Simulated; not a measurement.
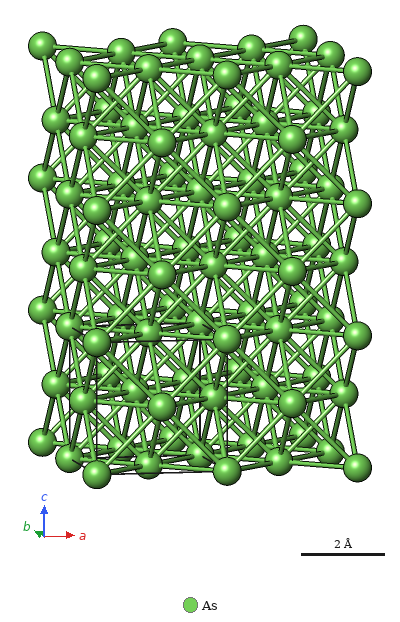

**Figure 1.** The structure as given in the input (ball-and-stick view of the cell 4 times as large as that of the calculation, set on its symmetry axes, repeated 2 × 2 × 3, seen slightly off an axis).

## Run report: As, single-point calculation

- system: As (1 atom in the cell)
- method: DFT, PBE, PAW with the program's default frozen-core files, scalar-relativistic, no spin polarisation

Its volume is 0.43 times that of the source entry. It belongs to a series of runs on one base structure; here: volume scaled by 0.431, to set the pressure.

## Input
```yaml
crystal:
  lattice:
    - [0.0, 1.6095121295, 1.6095121295]
    - [1.6095121295, 0.0, 1.6095121295]
    - [1.6095121295, 1.6095121295, 0.0]
  atoms:
    - { symbol: As, position: [0.0, 0.0, 0.0] }
kpoints:
  mp_grid: { grid: [21, 21, 21] }
scf:
  occupations: { method: fermi_dirac, width: 0.1 }
hamiltonian:
  xc: pbe
  pseudopotentials: { kind: paw }
output:
  forces: true
  stress: true
  eigenvalues: true
```

Launched with:
```bash
dft run input.yaml --threads 1 --pin off --max-ram 3584MiB --backend cpu --events-out ev --progress --plain --runs-dir out
```

## Log
```
Engine: dft, x86_64-unknown-linux-gnu
Pseudopotentials: kind: paw
Pseudopotential: As, paw, valence charge 15, recommended cutoff 420 eV (normal), As.paw
Functional definition: PBE
  parameter kappa = 0.804
  parameter beta = 0.06672455060314922
  exchange = pbe_x(kappa = kappa, mu = beta*pi^2/3)
  correlation = pbe_c(beta = beta)
Crystal: 1 atoms, lattice volume = 8.339 Å³
Basis set: ecut = 420 eV, 169 PW (Γ), exchange–correlation on 32×32×32 points (8 copies of the dense FFT grid, shifted against one another)
Bands: 12, of which v1, the nominal top of the filled ones, is band 8 counted from 1 (7 counted from 0)
Symmetry: 48 space group operations
Space group: Fm-3m (ITA 225), of the structure as read, at distance tolerance 2.0e-5 Å
k-points: 286 of 9261
Non-local potential: As, projectors of the file, l = 0: 2, l = 1: 2, l = 2: 3, l = 3: 1
PAW form: soft (Blöchl's): semilocal exchange-correlation on the pseudo side does not see the compensation charge
PAW one-centre angular grid: As, 590 points (default); XC on 64 Gauss nodes
Initial density: superposition of atomic densities (neutral atoms: chi_scale 0, normalization atom), corrected by the library's trained network
Initial wavefunctions: pseudopotential atomic-orbital guess
Functional: x = pbe(κ = 0.804, μ = 0.2195149727645171), c = pbe(β = 0.06672455060314922)
SCF iter   1: F=—  HF=-4849.020910 eV  |F-HF|=—  |Δ(HF+E_count)|=         —  Δρ=1.63e-2  dr2=1.15e-2  ethr=1.77e-3  ⟨swp⟩=5.6  Hψ=20472  notcnv=0
preconditioner: auto → none  [metal: Δε(μ)=0.027 eV  Ē_g=42.474 eV  σ=0.100 eV  W_gap=0.07  n_scr=0 (ndim 8)  ℏωp=49.8 eV  f_vac=0.000  D(μ)=0.37/eV (n_scr^D=0)]
SCF iter   2: F=—  HF=-4849.013447 eV  |F-HF|=—  |Δ(HF+E_count)|=   7.46e-3  Δρ=7.08e-3  dr2=1.96e-3  ethr=7.64e-5  ⟨swp⟩=2.0  Hψ=6933  notcnv=0  defer=129
SCF iter   3: F=—  HF=-4849.011808 eV  |F-HF|=—  |Δ(HF+E_count)|=   1.64e-3  Δρ=7.55e-4  dr2=1.90e-5  ethr=1.31e-5  ⟨swp⟩=2.8  Hψ=5866  notcnv=0  defer=129
SCF iter   4: F=—  HF=-4849.011790 eV  |F-HF|=—  |Δ(HF+E_count)|=   1.80e-5  Δρ=8.50e-5  dr2=1.61e-7  ethr=1.27e-7  ⟨swp⟩=2.0  Hψ=5287  notcnv=0  defer=129
SCF iter   5: F=—  HF=-4849.011790 eV  |F-HF|=—  |Δ(HF+E_count)|=   3.41e-7  Δρ=2.02e-5  dr2=2.15e-8  ethr=1.07e-9  ⟨swp⟩=2.0  Hψ=5439  notcnv=0  defer=129
SCF iter   6: F=-4849.011790 eV  HF=-4849.011790 eV  |F-HF|=5.37e-11  |Δ(HF+E_count)|=   6.32e-8  Δρ=9.11e-7  dr2=2.36e-11  ethr=1.43e-10  ⟨swp⟩=6.1  Hψ=15940  notcnv=0
SCF 1 converged in 6 iterations: F = -4849.011790 eV  dr2 = 2.36e-11
  greatest PAW one-centre occupation: 1.000 electrons in one spin orbital (limit 2), on the As atom at site 0 (counted from 0), in its partial waves of l = 2
```

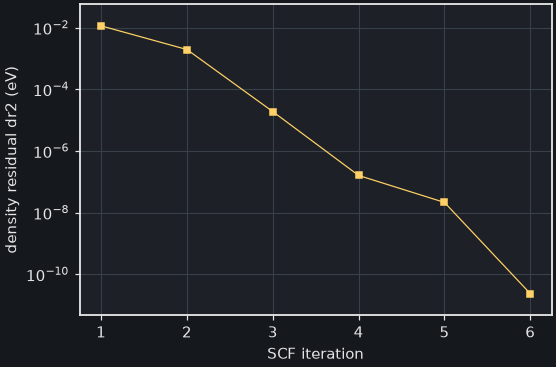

**Figure 2.** Convergence of the self-consistent field: density residual dr2 against the SCF iteration. The residual falls at every step.

```
SCF converged after 6 iterations
Free energy (F): -4849.011790 eV
Harris-Foulkes:  -4849.011790 eV  (|F-HF|=5.37e-11)
Internal energy: -4848.999916 eV  (E = F + TS)
E sigma→0 (E₀):  -4849.005853 eV
Entropy (-TS):   -0.011874 eV (-11.874 meV/atom)
Fermi energy:    33.725302 eV
--- Per-component energies (eV) ---
  E_band       = 74.867726
  E_kinetic    = 128.325711
  E_local      = -628.236584  (includes V_loc(G=0)·N_el)
  E_nonlocal   = -668.534044
  E_hartree    = 551.524737
  E_xc         = -89.601973
  E_vxc        = -92.959924  (∫ρ·V_xc dr)
  E_paw        = -1835.165645  (= ΣΔE_a)
  E_vpaw       = 233.223297  (= ΣTr[D̂ρ^β])
  E_aug_tail   = 0.000006  (compensation charges beyond the density's cutoff)
  E_ewald      = -2307.312124
  E_smearing   = -0.011874  (= −TS)
  E_closure    = 0.000000  (closes the sum)
  Σ components = -4849.011790   (vs F -4849.011790, Δ=0.00e0)
--- Forces (eV/Å), atoms counted from 1 ---
  atom   1  As    -0.00000000    -0.00000000    -0.00000000
  max |Σ_I F_I| component: 1.31e-31 eV/Å
--- Stress (GPa, compression-positive) ---
      407.953236      -0.000000       0.000000
       -0.000000     407.953236       0.000000
        0.000000       0.000000     407.953236
  P = ⅓ Tr σ = 407.9532 GPa (4079.532 kbar)
--- Band table (eV; the first three rows and the last of 286) ---
  k-point 0: bands = ["-4.3479", "-4.3479", "-4.3479", "-4.0735", "-4.0735", "7.1589", "48.9284", "48.9284", "48.9284", "50.0993", "51.1135", "51.1135"]
  k-point 1: bands = ["-4.3491", "-4.3417", "-4.3417", "-4.0744", "-4.0744", "7.2612", "46.4998", "48.3521", "48.3521", "49.6971", "51.8571", "51.8571"]
  k-point 2: bands = ["-4.3530", "-4.3248", "-4.3248", "-4.0758", "-4.0758", "7.5687", "43.0658", "47.4083", "47.4083", "49.5995", "53.2948", "53.2948"]
  k-point 285: bands = ["-4.3737", "-4.3052", "-4.2359", "-4.0023", "-3.7948", "23.9262", "25.3464", "27.2165", "27.8821", "52.8553", "53.3011", "55.1364"]
```

## Key numbers

| quantity | value |
| --- | --- |
| outcome | converged |
| space group (tolerance 0.01 Å) | Fm-3m (225) |
| electrons treated | 15 |
| free energy | −4849.0118 eV |
| Fermi energy | 33.725 eV |
| pressure | 407.95 GPa |
| largest force (length of the vector) | under 0.001 eV/Å |
| hardware | 1 thread of Intel Xeon (Sapphire Rapids), 64 GiB of memory available, shared host |
| wall time | 2.4 s |
| peak memory | 0.35 GiB |

## Notes

The cell is under a pressure of 408 GPa at this level, so it is not at its equilibrium volume.
